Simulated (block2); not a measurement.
# DMRG/STO-6G run of Cl2 (chlorine)

What is the energy change on altering one bond length of Cl2 (chlorine) at DMRG/STO-6G? 

Program for the calculation: block2 0.5.4.

3 further runs of the same task are left out: 3 set aside as unsound or not needed.

## (1) The molecule

The species is Cl2 (2 atoms), meant as a singlet with charge 0. SMILES: `ClCl`. Geometry: relaxed at GFN2-xTB.

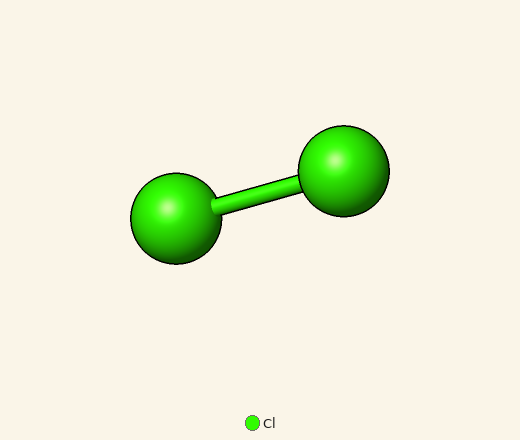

Viewed from a chosen angle; chlorine green.

## (2) A single-point energy at DMRG/STO-6G

prepare.py reads:

```python
import numpy as np
from pyscf import ao2mo, cc, dft, gto, lo, mcscf, mp, scf
from pyscf.tools import fcidump

mol = gto.M(atom="""
Cl
Cl 1 2.015612
""", basis="sto-6g", charge=0, spin=0, verbose=3)
print("basis functions         : %d" % (mol.nao))
mf = scf.RHF(mol)
mf.conv_tol = 1e-10
mf.max_cycle = 200
mf.kernel()
if not mf.converged:
    mf = mf.newton().run(mf.mo_coeff, mf.mo_occ)
print(f"reference energy        : {mf.e_tot:.10f}")
# MP2, CCSD and CCSD(T) with the same frozen core
ref = mf
pt = mp.MP2(ref, frozen=10).run()
mycc = cc.CCSD(ref, frozen=10)
mycc.max_cycle = 150
mycc.kernel()
print(f"E(MP2)                  : {pt.e_tot:.10f}")
if mycc.converged:
    print("CCSD total energy       : %.10f" % (mycc.e_tot))
    print("CCSD(T) total energy    : %.10f" % (mycc.e_tot + mycc.ccsd_t()))
    print("T1                      : %.4f" % (mycc.get_t1_diagnostic()))
# a few density functionals on the same geometry and basis
ks = dft.RKS(mol, xc="blyp").set(conv_tol=1e-9, verbose=3).run()
if ks.converged:
    print("E(BLYP)                 : %.8f" % (ks.e_tot))
ks = dft.RKS(mol, xc="lda,vwn5").set(conv_tol=1e-9, verbose=3).run()
if ks.converged:
    print(f"E(SVWN5)                : {ks.e_tot:.8f}")
ks = dft.RKS(mol, xc="m06l").set(conv_tol=1e-9, verbose=3).run()
if ks.converged:
    print(f"E(M06-L)                : {ks.e_tot:.8f}")
ks = dft.RKS(mol, xc="hse06").set(conv_tol=1e-9, verbose=3).run()
if ks.converged:
    print("E(HSE06)                : %.8f" % (ks.e_tot))
# localise doubly occupied and virtual orbitals apart
mo = mf.mo_coeff.copy()
for a, b in ((10, 17), (17, 18)):
    if b - a > 1:
        mo[:, a:b] = lo.PM(mol, mo[:, a:b]).kernel()
mf.mo_coeff = mo
# FCIDUMP for the DMRG program
cas = mcscf.CASCI(mf, 8, 14)
h1, ecore = cas.get_h1eff()
fcidump.from_integrals("FCIDUMP", h1, cas.get_h2eff(), 8, 14, nuc=ecore, ms=0)
# FCI check
ci = mcscf.CASCI(mf, 8, (7, 7))
ci.fix_spin_(ss=0)
ci.fcisolver.conv_tol = 1e-10
ci.fcisolver.max_cycle = 200
ci.kernel()
print(f"E(FCI)                  : {ci.e_tot:.10f}")
```

dmrg.conf reads:

```
sym c1
orbitals FCIDUMP
nelec 14
spin 0
irrep 1
occ 2 2 2 2 2 2 2 0
cbias 0.2
schedule
0 25 1E-08 1E-03
3 50 1E-08 1E-04
7 75 1E-08 1E-04
9 100 1E-08 1E-05
11 100 1E-09 0.0
end
maxiter 17
sweep_tol 1E-06
gaopt default
mem 1g
num_thrds 1
prefix ./tmp
outputlevel 1
onepdm
```

The run is started by

```bash
$ python prepare.py && block2main dmrg.conf
```

Standard output:

```text
$ python prepare.py
basis functions         : 18
converged SCF energy = -915.928469631331
reference energy        : -915.9284696313
E(RMP2) = -915.947853032802  E_corr = -0.0193834014711954
E(SCS-RMP2) = -915.951729713096  E_corr = -0.0232600817654345
E(CCSD) = -915.9577929154534  E_corr = -0.02932328412255246
E(MP2)                  : -915.9478530328
CCSD total energy       : -915.9577929155
CCSD(T) correction = 5.35179859396099e-19
CCSD(T) total energy    : -915.9577929155
T1                      : 0.0037
converged SCF energy = -917.102869394439
E(BLYP)                 : -917.10286939
converged SCF energy = -914.09719494255
E(SVWN5)                : -914.09719494
converged SCF energy = -917.30854476721
E(M06-L)                : -917.30854477
converged SCF energy = -916.946916303542
E(HSE06)                : -916.94691630
CASCI E = -915.957792920048  E(CI) = -41.9427901320681  S^2 = 0.0000000
E(FCI)                  : -915.9577929200

$ block2main dmrg.conf

********************************** INPUT START **********************************
sym                                                             c1
orbitals                                                   FCIDUMP
nelec                                                           14
spin                                                             0
irrep                                                            1
occ                                                2 2 2 2 2 2 2 0
cbias                                                          0.2
maxiter                                                         17
sweep_tol                                                    1E-06
gaopt                                                      default
mem                                                             1g
num_thrds                                                        1
prefix                                                       ./tmp
outputlevel                                                      1
onepdm
schedule                  Sweep   0-   2 : Mmps =    25 Noise =     0.001 DavTol =     1e-08
                          Sweep   3-   6 : Mmps =    50 Noise =    0.0001 DavTol =     1e-08
                          Sweep   7-   8 : Mmps =    75 Noise =    0.0001 DavTol =     1e-08
                          Sweep   9-  10 : Mmps =   100 Noise =     1e-05 DavTol =     1e-08
                          Sweep  11-  16 : Mmps =   100 Noise =         0 DavTol =     1e-09
********************************** INPUT END   **********************************

SPIN ADAPTED - REAL DOMAIN - DOUBLE PREC
qc mpo type =  QCTypes.Conventional
 UseMainStack = 0 MinDiskUsage = 1 MinMemUsage = 0 IBuf = 0 OBuf = 0
 FPCompression: prec = 1.00e-16 chunk = 1024
 IMain = 0 B / 66.8 MB DMain = 0 B / 343 MB ISeco = 0 B / 28.6 MB DSeco = 0 B / 515 MB
 OpenMP = 1 TBB = 0 BLIS = 0 MKL = GNU 2024.0.2 SeqType = Tasked AlignType = None MKLIntLen = 4
 THREADING = 2 layers : Global | Operator BatchedGEMM
 NUMBER : Global = 1 Operator = 1 Quanta = 0 MKL = 1
 COMPLEX = 1 SINGLE-PREC = 1 KSYMM = 0
using gaopt reorder =  [6 1 5 7 2 0 3 4]
read integral finished 2.0323868429999834
integral sym error =            0
MinMPOMemUsage =  False
MPS =  CCRRRRRR 0 2 < N=14 S=0 PG=0 >
GS INIT MPS BOND DIMS =       1     3     4     5     6     5     4     3     1
pre-mpo memory usage =  167 MB
build mpo start ...
build mpo finished ... Tread = 0.000 Twrite = 0.000 T = 0.030
simpl mpo start ...
simpl mpo finished ... Tread = 0.000 Twrite = 0.000 T = 0.050
GS MPO BOND DIMS =      11    20    31    46    31    20    11     1
build 1pdm mpo 2.3463140999999723
build identity mpo 2.3787865630000056
memory usage =  172 MB
para mpo finished 2.379592754999976
env init finished 2.4055247519999625

Sweep =    0 | Direction =  forward | Bond dimension =   25 | Noise =  1.00e-03 | Dav threshold =  1.00e-08
Time elapsed =      0.103 | E =    -915.9577925236 | DW = 1.47270e-16

Sweep =    1 | Direction = backward | Bond dimension =   25 | Noise =  1.00e-03 | Dav threshold =  1.00e-08
Time elapsed =      0.404 | E =    -915.9577929153 | DE = -3.92e-07 | DW = 2.23608e-17

Sweep =    2 | Direction =  forward | Bond dimension =   25 | Noise =  1.00e-03 | Dav threshold =  1.00e-08
Time elapsed =      0.575 | E =    -915.9577929153 | DE = -7.11e-15 | DW = 1.06837e-16

Sweep =    3 | Direction = backward | Bond dimension =   50 | Noise =  1.00e-04 | Dav threshold =  1.00e-08
Time elapsed =      0.860 | E =    -915.9577929153 | DE = 1.42e-14 | DW = 2.23128e-16

Sweep =    4 | Direction =  forward | Bond dimension =   50 | Noise =  1.00e-04 | Dav threshold =  1.00e-08
Time elapsed =      1.117 | E =    -915.9577929153 | DE = -1.42e-14 | DW = 3.29946e-16

Sweep =    5 | Direction = backward | Bond dimension =   50 | Noise =  1.00e-04 | Dav threshold =  1.00e-08
Time elapsed =      1.372 | E =    -915.9577929153 | DE = -7.11e-15 | DW = 1.64550e-16

Sweep =    6 | Direction =  forward | Bond dimension =   50 | Noise =  1.00e-04 | Dav threshold =  1.00e-08
Time elapsed =      1.565 | E =    -915.9577929153 | DE = 2.13e-14 | DW = 1.11663e-16

Sweep =    7 | Direction = backward | Bond dimension =   75 | Noise =  1.00e-04 | Dav threshold =  1.00e-08
Time elapsed =      1.875 | E =    -915.9577929153 | DE = 0.00e+00 | DW = 1.31967e-16

Sweep =    8 | Direction =  forward | Bond dimension =   75 | Noise =  1.00e-04 | Dav threshold =  1.00e-08
Time elapsed =      2.240 | E =    -915.9577929153 | DE = 0.00e+00 | DW = 2.12264e-16

Sweep =    9 | Direction = backward | Bond dimension =  100 | Noise =  1.00e-05 | Dav threshold =  1.00e-08
Time elapsed =      2.522 | E =    -915.9577929153 | DE = -7.11e-15 | DW = 1.89949e-17

Sweep =   10 | Direction =  forward | Bond dimension =  100 | Noise =  1.00e-05 | Dav threshold =  1.00e-08
Time elapsed =      2.880 | E =    -915.9577929153 | DE = -3.55e-14 | DW = 7.40967e-19

Sweep =   11 | Direction = backward | Bond dimension =  100 | Noise =  0.00e+00 | Dav threshold =  1.00e-09
Time elapsed =      3.050 | E =    -915.9577929196 | DE = -4.36e-09 | DW = 1.31573e-16

Final canonical form =  CRRRRRRR 0
DMRG Energy = -915.957792919643452
npdm string = ['(C+D)0']

Build NPDM MPO | Nsites =     8 | Nmaxops =  2 | SymbolFree = T | Cutoff = 0.00e+00
 Site =     0 /     8 .. L =        4 R =        1 M =            0 Tmid = 0.000 T = 0.000
 Site =     1 /     8 .. L =        4 R =       15 M =           15 Tmid = 0.000 T = 0.000
 Site =     2 /     8 .. L =        4 R =       13 M =           13 Tmid = 0.000 T = 0.000
 Site =     3 /     8 .. L =        4 R =       11 M =           11 Tmid = 0.000 T = 0.000
 Site =     4 /     8 .. L =        4 R =        9 M =            9 Tmid = 0.000 T = 0.000
 Site =     5 /     8 .. L =        4 R =        7 M =            7 Tmid = 0.000 T = 0.000
 Site =     6 /     8 .. L =        4 R =        5 M =            5 Tmid = 0.000 T = 0.000
 Site =     7 /     8 .. L =        1 R =        4 M =            4 Tmid = 0.000 T = 0.000
Ttotal =      0.000

Expectation | Direction =  forward | BRA bond dimension =   25 | KET bond dimension =   25
Time elapsed =      0.185
NPDM Sorting | Nsites =     8 | Nmaxops =  2 | DotSite = 2 | SymbolFree = T | Compressed = T | LowMem = F | Mem = 512 B
Ttotal =      0.000

DMRG OCC =   1.995 1.995 1.947 1.999 1.999 1.999 1.999 0.067
```

Wall time 30 s (1 thread of Intel Xeon at 2.50GHz (Skylake/Cascade Lake), shared host); peak memory 0.17 GiB.

[end of part 1 of 2]
